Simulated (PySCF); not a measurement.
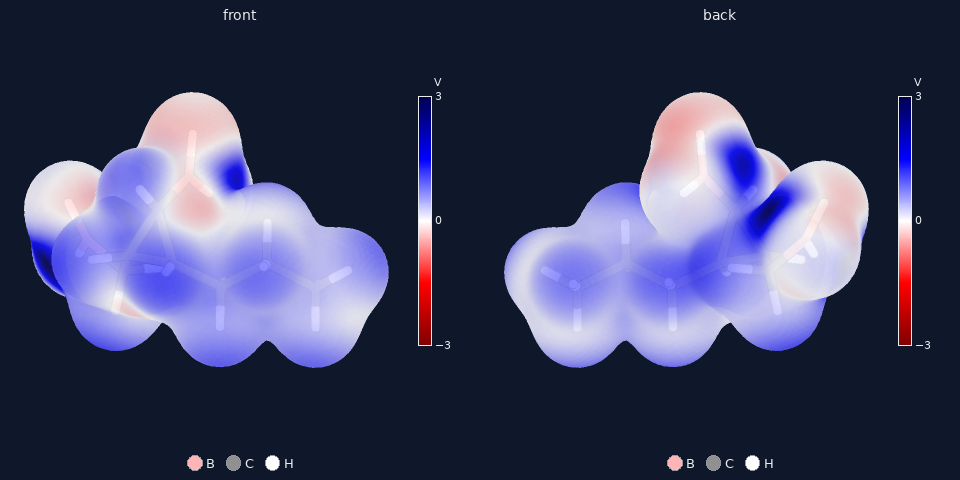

Figure. C7H16B2. The electrostatic potential painted on the density surface at 0.004 e/bohr³, seen from the front and from behind; the colour scale runs from red (negative) to blue (positive).

Geometry: GFN2-xTB.

Level of theory: PBE0/pcSseg-1, SCF density, gas phase, non-relativistic in PySCF 2.14.0.

Input

```
{"job": {"kind": "nmr", "xc": "PBE0", "basis": "pcSseg-1"}, "charge": 0, "multiplicity": 1}
B     -3.415044    -0.769071    -0.760428
C     -1.907710    -1.145453    -0.551345
C     -1.333126    -0.887372     0.823578
C     -0.931353     0.518406     1.281399
B     -1.008827     1.759037     0.382995
C      0.101229    -0.601107     1.075548
C      1.146420    -0.517349    -0.009661
C      2.211460     0.529733     0.315749
C      3.295381     0.586943    -0.753311
H     -4.008186    -0.169367     0.048090
H     -3.944718    -1.087016    -1.753848
H     -1.723998    -2.194058    -0.812289
H     -1.348995    -0.575326    -1.298458
H     -1.838567    -1.471077     1.587773
H     -1.143119     0.686675     2.334111
H     -1.244450     2.798244     0.871201
H     -0.835622     1.716282    -0.774099
H      0.511269    -0.993284     2.002414
H      0.693186    -0.267682    -0.967920
H      1.622703    -1.497568    -0.111270
H      2.665010     0.297637     1.282242
H      1.724800     1.505067     0.402112
H      3.795846    -0.375238    -0.841617
H      4.040601     1.338811    -0.504809
H      2.864876     0.838279    -1.720139
```

Launched as:

```sh
OMP_NUM_THREADS=1 python probes_run.py task.json out
```

### Where is the surface potential most negative and most positive?

The most negative region (about −0.5 V, or −12 kcal/mol for a unit charge) lies over C3, C4 and H16, the most positive (about +2.6 V, or +60 kcal/mol for a unit charge) over B1.

The PBE0/pcSseg-1 NMR shielding run behind this (25 atoms in its input) needed 2 min on one thread of Arm Neoverse N1, with a peak memory of 1.1 GiB. The host was shared with other jobs.
